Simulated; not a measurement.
System: CH7NO2Si2.

The calculation's input:

```
crystal:
  periodic: [false, false, false]
  atoms:
    - { symbol: "N", position_ang: [-1.8806, -0.6219, 0.3287] }
    - { symbol: Si, position_ang: [-0.7516, 0.4255, -0.336] }
    - { symbol: O, position_ang: [-1.0448, 0.6314, -1.9562] }
    - { symbol: C, position_ang: [0.7802, -0.5813, -0.2046] }
    - { symbol: Si, position_ang: [1.8016, 0.4867, 0.609] }
    - { symbol: O, position_ang: [1.5262, 0.6992, 2.2531] }
    - { symbol: H, position_ang: [-2.8159, -0.2166, 0.0516] }
    - { symbol: H, position_ang: [-1.8285, -1.468, -0.1447] }
    - { symbol: H, position_ang: [-0.3239, 1.1282, -2.3919] }
    - { symbol: H, position_ang: [1.0737, -0.9357, -1.1478] }
    - { symbol: H, position_ang: [0.5416, -1.535, 0.3498] }
    - { symbol: H, position_ang: [2.1836, 1.7825, -0.0056] }
    - { symbol: H, position_ang: [0.7588, 0.1703, 2.6096] }
basis:
  gaussian: { orbitals: "6-31G" }
hamiltonian:
  xc: pbe0
  dispersion: d4
relax:
  f_tol: 0.02
  max_steps: 50
output:
  orbitals: {}
```

Run with:

```sh
dft run input.yaml --threads 1 --pin off --max-ram 2048MiB --backend cpu --events-out ev --progress --plain --runs-dir out
```

The fields are those of the relaxed geometry.

Theory: RKS PBE0-D4/6-31G.

### What will maps of the electron density and electron localisation function show?

Si–O (1.73 Å): ρ at the midpoint is about 0.8 e/Å³; the ELF peaks at about 0.90 between the atoms (a polar covalent bond).
Si–N (1.75 Å): ρ at the midpoint is about 0.89 e/Å³; the ELF peaks at about 0.90 between the atoms (a shared but strongly polarised pair).
Si–Si (2.30 Å): the density is about 0.48 e/Å³ at the midpoint; the ELF peaks at about 0.70 between the atoms.
O–H (0.97 Å): ρ at the midpoint is about 3.4 e/Å³; the ELF climbs to about 1 towards the hydrogen, as it does in any bond to H; an ordinary covalent bond to hydrogen.

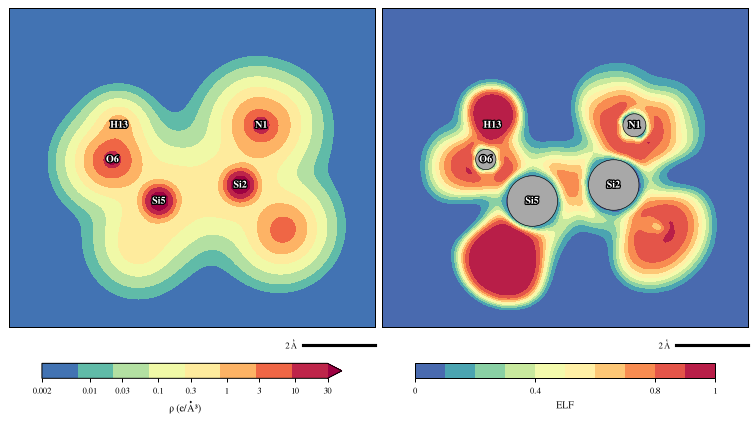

Computed electron density and electron localisation function on the plane of atoms N1, Si2 and Si5, in this order. Grey discs cover the atomic cores in the ELF map. 

The PBE0-D4/6-31G relaxation behind this (13 atoms in its input) took 2.5 min (wall time) on one thread of Arm Neoverse V1, with a peak memory of 0.18 GiB. The host was shared with other jobs. The program was a development build.
